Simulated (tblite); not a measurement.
Run report: C3H9BF2Si, geometry relaxation (part 1 of 4)

The run: geometry relaxation of C3H9BF2Si. Method and program: GFN2-xTB geometry optimisation, gas phase (tblite 0.8.0).

It belongs to a series of runs on one base structure; here: constitutional isomer.

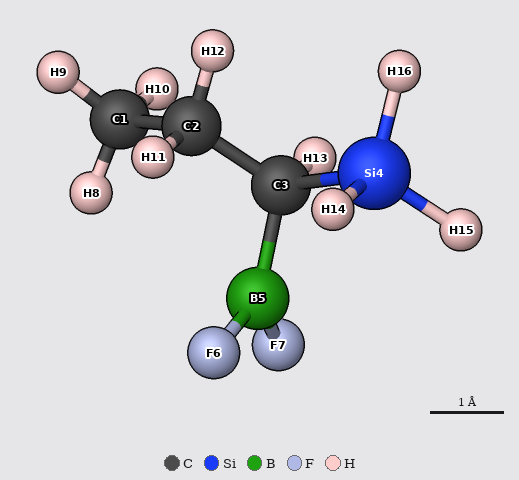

**Figure 1.** The input geometry (ball-and-stick view, seen at a tilt; atoms are numbered from 1 in the order of the input). Bond lengths as drawn: B–C 1.61 Å, B–F 1.44 to 1.45 Å, C–C 1.52 to 1.54 Å, C–H 1.10 to 1.12 Å, C–Si 1.88 Å and H–Si 1.46 to 1.48 Å.

**Input**
```
{"job": {"kind": "relax", "xc": "GFN2-xTB", "basis": "xTB"}, "charge": 0, "multiplicity": 1}
C      2.107400    -0.083500     0.369900
C      0.703200    -0.699100     0.225800
C     -0.301400     0.258700    -0.394300
Si    -1.905300    -0.635700    -0.806500
B     -0.660100     1.490300     0.570500
F     -1.204800     1.257000     1.880500
F     -0.384500     2.846400     0.128300
H      2.082600     0.787000     1.073400
H      2.810700    -0.840000     0.773700
H      2.464300     0.256900    -0.616000
H      0.353400    -1.041600     1.234600
H      0.802200    -1.609200    -0.405700
H      0.090500     0.658600    -1.343300
H     -2.482600    -1.188300     0.435400
H     -2.860200     0.295500    -1.420900
H     -1.622900    -1.743900    -1.716800
```

The first line tells a small driver script what to run in tblite; the rest is the geometry in Å.

Hardware: 1 CPU thread, shared host.

Command:
```bash
OMP_NUM_THREADS=1 python <driver script> task.json out
```

**The program's output**
```
step      E/eV     max force
  0    -639.92092    3.501
  1    -640.30978    2.393
  2    -640.47212    2.554
  3    -640.54124    0.602
  4    -640.56197    0.394
  5    -640.57710    0.159
  6    -640.57886    0.132
  7    -640.58128    0.121
  8    -640.58219    0.126
  9    -640.58367    0.091
 10    -640.58490    0.112
 11    -640.58639    0.098
 12    -640.58772    0.100
 13    -640.58910    0.092
 14    -640.59056    0.098
 15    -640.59224    0.106
 16    -640.59396    0.094
 17    -640.59562    0.111
 18    -640.59737    0.108
 19    -640.59943    0.133
 20    -640.60187    0.161
 21    -640.60460    0.150
 22    -640.60739    0.131
 23    -640.61010    0.135
 24    -640.61283    0.143
 25    -640.61546    0.151
 26    -640.61695    0.206
 27    -640.61797    0.275
 28    -640.62113    0.126
 29    -640.62284    0.092
 30    -640.62608    0.094
 31    -640.62719    0.101
 32    -640.62884    0.089
 33    -640.62984    0.074
 34    -640.63054    0.055
 35    -640.63089    0.047
 36    -640.63116    0.041
 37    -640.63137    0.035
 38    -640.63152    0.025
 39    -640.63160    0.024
 40    -640.63165    0.028
 41    -640.63171    0.024
 42    -640.63182    0.026
 43    -640.63192    0.025
 44    -640.63200    0.020
 45    -640.63205    0.018
 46    -640.63211    0.016
 47    -640.63216    0.016
 48    -640.63220    0.015
 49    -640.63223    0.013
 50    -640.63226    0.014
 51    -640.63230    0.014
 52    -640.63233    0.011
 53    -640.63235    0.011
 54    -640.63237    0.010
```

**Trajectory as extended XYZ (Å, eV, eV/Å), 51 of the 55 frames kept, from step=0 to step=54**
```
16
Properties=species:S:1:pos:R:3:forces:R:3 step=0 energy=-639.92092
C     2.1074   -0.0835    0.3699   -0.0190   0.1900   0.3670
C     0.7032   -0.6991    0.2258    0.5610  -0.8550   0.5470
C    -0.3014    0.2587   -0.3943    0.0080   1.4940   0.5440
Si   -1.9053   -0.6357   -0.8065   -0.9930  -0.4280   0.1570
B    -0.6601    1.4903    0.5705    0.1430   1.2040   0.8220
F    -1.2048    1.2570    1.8805    1.2660   1.0070  -3.0160
F    -0.3845    2.8464    0.1283   -0.9720  -3.0300   1.4600
H     2.0826    0.7870    1.0734    0.0320  -0.6890  -0.6480
H     2.8107   -0.8400    0.7737   -0.3920   0.5040  -0.2780
H     2.4643    0.2569   -0.6160   -0.0760  -0.1060   0.5100
H     0.3534   -1.0416    1.2346    0.1890   0.3200  -0.7770
H     0.8022   -1.6092   -0.4057   -0.1190   0.4330   0.2790
H     0.0905    0.6586   -1.3433    0.1020  -0.0890   0.2930
H    -2.4826   -1.1883    0.4354    0.0820   0.0840  -0.1990
H    -2.8602    0.2955   -1.4209    0.0770  -0.0450   0.0030
H    -1.6229   -1.7439   -1.7168    0.1120   0.0050  -0.0620
16
Properties=species:S:1:pos:R:3:forces:R:3 step=1 energy=-640.30978
C     2.1071   -0.0808    0.3752   -0.0920  -0.1250   0.0420
C     0.7112   -0.7113    0.2336    0.1590   0.1590   0.0610
C    -0.3013    0.2800   -0.3866   -0.0780   0.5170   0.5670
Si   -1.9195   -0.6418   -0.8042   -0.3240  -0.0880   0.1280
B    -0.6581    1.5075    0.5823    0.3440   0.3170   0.0820
F    -1.1867    1.2714    1.8374    0.8360   0.9040  -1.9390
F    -0.3984    2.8031    0.1492   -0.7760  -1.9190   1.2010
H     2.0831    0.7771    1.0641   -0.0030  -0.3090  -0.3110
H     2.8051   -0.8328    0.7698   -0.1660   0.3170  -0.1410
H     2.4632    0.2554   -0.6087   -0.0660  -0.0690   0.3900
H     0.3561   -1.0371    1.2235    0.0660   0.1220  -0.3000
H     0.8004   -1.6031   -0.4017   -0.0740   0.1710   0.0950
H     0.0919    0.6573   -1.3392    0.1250   0.0020   0.2340
H    -2.4815   -1.1871    0.4325   -0.0210  -0.0030  -0.0230
H    -2.8591    0.2948   -1.4209   -0.0180  -0.0030  -0.0360
H    -1.6213   -1.7438   -1.7177    0.0880   0.0080  -0.0500
16
Properties=species:S:1:pos:R:3:forces:R:3 step=2 energy=-640.47212
C     2.1040   -0.0842    0.3779   -0.1470  -0.1100  -0.1620
C     0.7186   -0.7094    0.2377   -0.2560   0.4540  -0.2540
C    -0.3038    0.3029   -0.3657    0.0080  -0.4690  -0.1360
Si   -1.9340   -0.6464   -0.7994    0.3120   0.1950   0.0280
B    -0.6461    1.5226    0.5881    0.6510  -2.1320  -1.2460
F    -1.1542    1.3052    1.7616   -0.4090   0.3020   1.0480
F    -0.4278    2.7279    0.1945   -0.0480   1.6240  -0.0220
H     2.0831    0.7642    1.0514   -0.0330   0.1180   0.0780
H     2.7981   -0.8204    0.7640    0.1530  -0.0740   0.0680
H     2.4607    0.2527   -0.5938    0.0180   0.0170   0.0330
H     0.3590   -1.0318    1.2106   -0.0360  -0.0280   0.1500
H     0.7975   -1.5957   -0.3975   -0.0670   0.0800  -0.0360
H     0.0964    0.6571   -1.3303    0.0260   0.0250   0.3300
H    -2.4818   -1.1869    0.4310   -0.1340  -0.0950   0.1680
H    -2.8594    0.2945   -1.4221   -0.0880   0.0290  -0.0570
H    -1.6180   -1.7435   -1.7196    0.0500   0.0640   0.0110
16
Properties=species:S:1:pos:R:3:forces:R:3 step=3 energy=-640.54124
C     2.1031   -0.0844    0.3764   -0.0820  -0.0640  -0.0490
C     0.7156   -0.7064    0.2352   -0.1310   0.1910  -0.0970
C    -0.3033    0.2962   -0.3700    0.0470  -0.3410  -0.1140
Si   -1.9297   -0.6442   -0.7997    0.0780   0.0810   0.0480
B    -0.6419    1.5013    0.5763    0.3240  -0.3660  -0.3510
F    -1.1622    1.3034    1.7811    0.1340   0.4210  -0.2090
F    -0.4243    2.7527    0.1882   -0.3160  -0.1290   0.4340
H     2.0828    0.7668    1.0536   -0.0280   0.0080  -0.0180
H     2.8003   -0.8226    0.7653    0.0460   0.0170   0.0100
H     2.4612    0.2532   -0.5955    0.0120   0.0090   0.0620
H     0.3584   -1.0326    1.2134   -0.0030   0.0270   0.0100
H     0.7973   -1.5958   -0.3982   -0.0720   0.1020  -0.0110
H     0.0960    0.6573   -1.3284    0.0620   0.0250   0.2260
H    -2.4829   -1.1877    0.4326   -0.0870  -0.0560   0.0910
H    -2.8601    0.2948   -1.4224   -0.0510   0.0110  -0.0400
H    -1.6180   -1.7430   -1.7193    0.0660   0.0650   0.0070
16
Properties=species:S:1:pos:R:3:forces:R:3 step=4 energy=-640.56197
C     2.1014   -0.0855    0.3758   -0.0400  -0.0270  -0.0130
C     0.7138   -0.7035    0.2339   -0.0710   0.0310  -0.0400
C    -0.3026    0.2925   -0.3708    0.0370  -0.3350  -0.1550
Si   -1.9294   -0.6432   -0.7986    0.0190   0.0390   0.0370
B    -0.6347    1.4917    0.5688    0.1740  -0.1040  -0.1100
F    -1.1588    1.3128    1.7750    0.1260   0.2890  -0.1690
F    -0.4312    2.7495    0.1977   -0.2400  -0.1030   0.2950
H     2.0824    0.7659    1.0523   -0.0320   0.0210  -0.0010
H     2.8007   -0.8216    0.7652    0.0260   0.0020   0.0110
H     2.4613    0.2531   -0.5934    0.0220   0.0190   0.0070
H     0.3586   -1.0317    1.2125   -0.0100   0.0330   0.0100
H     0.7958   -1.5932   -0.3980   -0.0640   0.0700  -0.0270
H     0.0973    0.6576   -1.3234    0.0920   0.0300   0.1030
H    -2.4845   -1.1887    0.4342   -0.0690  -0.0400   0.0630
H    -2.8610    0.2950   -1.4232   -0.0340   0.0020  -0.0270
H    -1.6166   -1.7418   -1.7193    0.0640   0.0730   0.0180
16
Properties=species:S:1:pos:R:3:forces:R:3 step=5 energy=-640.57710
C     2.0988   -0.0869    0.3753    0.0190   0.0180   0.0080
C     0.7112   -0.7013    0.2323    0.0520  -0.1390   0.0270
C    -0.3012    0.2817   -0.3752   -0.0100  -0.1250  -0.0970
Si   -1.9298   -0.6417   -0.7965   -0.0750  -0.0320   0.0120
B    -0.6234    1.4791    0.5595   -0.0030   0.1170   0.0770
F    -1.1519    1.3294    1.7640    0.0600   0.0460   0.0270
F    -0.4442    2.7440    0.2144   -0.0950   0.0250   0.0310
H     2.0811    0.7652    1.0506   -0.0390   0.0320   0.0200
H     2.8014   -0.8202    0.7650   -0.0040  -0.0100   0.0110
H     2.4620    0.2536   -0.5910    0.0220   0.0210  -0.0380
H     0.3586   -1.0297    1.2114   -0.0280   0.0230   0.0280
H     0.7926   -1.5887   -0.3983   -0.0330  -0.0350  -0.0590
H     0.1012    0.6586   -1.3164    0.1300   0.0130  -0.0830
H    -2.4877   -1.1905    0.4370   -0.0430  -0.0120   0.0180
H    -2.8626    0.2951   -1.4246   -0.0090  -0.0100  -0.0060
H    -1.6135   -1.7387   -1.7188    0.0540   0.0690   0.0230
16
Properties=species:S:1:pos:R:3:forces:R:3 step=6 energy=-640.57886
C     2.0988   -0.0868    0.3753    0.0200   0.0150   0.0050
C     0.7117   -0.7029    0.2325    0.0410  -0.0990   0.0140
C    -0.3012    0.2787   -0.3770    0.0040  -0.0270  -0.0500
Si   -1.9308   -0.6420   -0.7961   -0.0730  -0.0290   0.0120
B    -0.6223    1.4792    0.5593   -0.0090   0.0590   0.0470
F    -1.1505    1.3316    1.7637    0.0520   0.0190   0.0490
F    -0.4468    2.7442    0.2164   -0.0750   0.0490  -0.0010
H     2.0804    0.7657    1.0507   -0.0390   0.0200   0.0110
H     2.8014   -0.8202    0.7652   -0.0040  -0.0020   0.0100
H     2.4623    0.2539   -0.5913    0.0150   0.0150  -0.0240
H     0.3582   -1.0292    1.2118   -0.0240   0.0120   0.0250
H     0.7918   -1.5889   -0.3993   -0.0200  -0.0590  -0.0550
H     0.1035    0.6589   -1.3169    0.1130  -0.0090  -0.0680
H    -2.4887   -1.1909    0.4376   -0.0410  -0.0100   0.0140
H    -2.8630    0.2950   -1.4249   -0.0110  -0.0090  -0.0050
H    -1.6124   -1.7374   -1.7184    0.0510   0.0550   0.0150
16
Properties=species:S:1:pos:R:3:forces:R:3 step=8 energy=-640.58219
C     2.0996   -0.0863    0.3752   -0.0120  -0.0160  -0.0080
C     0.7136   -0.7091    0.2325   -0.0260   0.0290  -0.0350
C    -0.3002    0.2742   -0.3818    0.0400   0.1110   0.0440
Si   -1.9358   -0.6433   -0.7945    0.0090   0.0260   0.0220
B    -0.6202    1.4804    0.5599   -0.0070  -0.0220  -0.0240
F    -1.1448    1.3365    1.7664    0.0560  -0.0300   0.0430
F    -0.4559    2.7477    0.2196   -0.0490   0.0290  -0.0430
H     2.0767    0.7671    1.0513   -0.0350  -0.0210  -0.0190
H     2.8016   -0.8201    0.7662    0.0080   0.0200   0.0090
H     2.4636    0.2551   -0.5925   -0.0040  -0.0030   0.0220
H     0.3563   -1.0280    1.2137    0.0040  -0.0130  -0.0190
H     0.7896   -1.5930   -0.4037    0.0070  -0.0510   0.0030
H     0.1134    0.6579   -1.3203    0.0340  -0.0610   0.0130
H    -2.4930   -1.1923    0.4396   -0.0370  -0.0060   0.0080
H    -2.8645    0.2944   -1.4256   -0.0250  -0.0030  -0.0050
H    -1.6075   -1.7323   -1.7173    0.0390   0.0110  -0.0100
16
Properties=species:S:1:pos:R:3:forces:R:3 step=9 energy=-640.58367
C     2.0996   -0.0866    0.3749   -0.0340  -0.0300  -0.0100
C     0.7138   -0.7118    0.2312   -0.0390   0.0470  -0.0320
C    -0.2981    0.2758   -0.3829    0.0210   0.0530   0.0450
Si   -1.9384   -0.6432   -0.7928    0.0680   0.0570   0.0210
B    -0.6197    1.4812    0.5599    0.0010   0.0010  -0.0200
F    -1.1395    1.3379    1.7694    0.0660  -0.0430   0.0130
F    -0.4627    2.7503    0.2196   -0.0490  -0.0030  -0.0470
H     2.0734    0.7672    1.0510   -0.0320  -0.0310  -0.0250
H     2.8019   -0.8193    0.7671    0.0120   0.0210   0.0090
H     2.4642    0.2557   -0.5925   -0.0070  -0.0080   0.0270
H     0.3554   -1.0279    1.2140    0.0180  -0.0190  -0.0520
H     0.7886   -1.5972   -0.4060    0.0040   0.0040   0.0430
H     0.1202    0.6551   -1.3220   -0.0050  -0.0520   0.0380
H    -2.4968   -1.1932    0.4410   -0.0270   0.0010  -0.0040
H    -2.8662    0.2939   -1.4262   -0.0260  -0.0040   0.0000
H    -1.6033   -1.7291   -1.7170    0.0290   0.0070  -0.0050
16
Properties=species:S:1:pos:R:3:forces:R:3 step=10 energy=-640.58490
C     2.0990   -0.0874    0.3745   -0.0370  -0.0310  -0.0070
C     0.7133   -0.7134    0.2297   -0.0300   0.0390  -0.0140
C    -0.2959    0.2782   -0.3830   -0.0010  -0.0130   0.0290
Si   -1.9394   -0.6420   -0.7910    0.0910   0.0640   0.0130
B    -0.6193    1.4822    0.5598    0.0100   0.0230  -0.0070
F    -1.1336    1.3381    1.7722    0.0710  -0.0490  -0.0080
F    -0.4694    2.7525    0.2186   -0.0520  -0.0190  -0.0480
H     2.0699    0.7667    1.0502   -0.0290  -0.0310  -0.0220
H     2.8024   -0.8181    0.7680    0.0110   0.0160   0.0090
H     2.4645    0.2561   -0.5919   -0.0070  -0.0110   0.0200
H     0.3549   -1.0281    1.2132    0.0200  -0.0240  -0.0610
H     0.7879   -1.6007   -0.4072   -0.0030   0.0470   0.0610
H     0.1260    0.6517   -1.3228   -0.0310  -0.0300   0.0430
H    -2.5006   -1.1940    0.4420   -0.0130   0.0120  -0.0220
H    -2.8681    0.2934   -1.4267   -0.0180  -0.0080   0.0070
H    -1.5991   -1.7262   -1.7168    0.0200   0.0150   0.0080
16
Properties=species:S:1:pos:R:3:forces:R:3 step=11 energy=-640.58639
C     2.0975   -0.0890    0.3739   -0.0230  -0.0190   0.0000
C     0.7122   -0.7146    0.2276   -0.0040   0.0140   0.0170
C    -0.2933    0.2811   -0.3825   -0.0240  -0.0780   0.0040
Si   -1.9389   -0.6393   -0.7885    0.0780   0.0500  -0.0030
B    -0.6186    1.4838    0.5594    0.0220   0.0360   0.0060
F    -1.1247    1.3373    1.7755    0.0730  -0.0460  -0.0230
F    -0.4790    2.7549    0.2163   -0.0560  -0.0270  -0.0480
H     2.0649    0.7653    1.0487   -0.0250  -0.0210  -0.0100
H     2.8031   -0.8164    0.7693    0.0020   0.0040   0.0080
H     2.4648    0.2563   -0.5909   -0.0060  -0.0130   0.0030
H     0.3547   -1.0289    1.2110    0.0110  -0.0290  -0.0420
H     0.7869   -1.6041   -0.4074   -0.0140   0.0780   0.0570
H     0.1325    0.6468   -1.3229   -0.0540   0.0070   0.0320
H    -2.5054   -1.1947    0.4427    0.0100   0.0290  -0.0480
H    -2.8709    0.2926   -1.4271   -0.0020  -0.0160   0.0190
H    -1.5935   -1.7222   -1.7164    0.0100   0.0310   0.0270
16
Properties=species:S:1:pos:R:3:forces:R:3 step=12 energy=-640.58772
C     2.0959   -0.0907    0.3733    0.0030   0.0000   0.0080
C     0.7112   -0.7152    0.2260    0.0210  -0.0110   0.0430
C    -0.2913    0.2828   -0.3816   -0.0310  -0.0940  -0.0120
Si   -1.9370   -0.6359   -0.7863    0.0350   0.0220  -0.0190
B    -0.6175    1.4853    0.5590    0.0300   0.0270   0.0100
F    -1.1153    1.3357    1.7781    0.0710  -0.0370  -0.0210
F    -0.4885    2.7566    0.2131   -0.0580  -0.0240  -0.0460
H     2.0599    0.7636    1.0471   -0.0190  -0.0040   0.0060
H     2.8038   -0.8148    0.7706   -0.0080  -0.0090   0.0080
H     2.4649    0.2562   -0.5898   -0.0060  -0.0160  -0.0140
H     0.3548   -1.0303    1.2083   -0.0050  -0.0330  -0.0010
H     0.7858   -1.6058   -0.4066   -0.0200   0.0740   0.0280
H     0.1371    0.6426   -1.3223   -0.0650   0.0390   0.0110
H    -2.5095   -1.1946    0.4423    0.0300   0.0420  -0.0640
H    -2.8733    0.2916   -1.4271    0.0150  -0.0190   0.0270
H    -1.5883   -1.7181   -1.7155    0.0050   0.0400   0.0390
```

Cost: the GFN2-xTB geometry optimisation behind this (16 atoms in its input) took 0.31 s on one thread of Arm Neoverse V2, with a peak memory of 0.18 GiB. The machine was shared, so the time is rough.
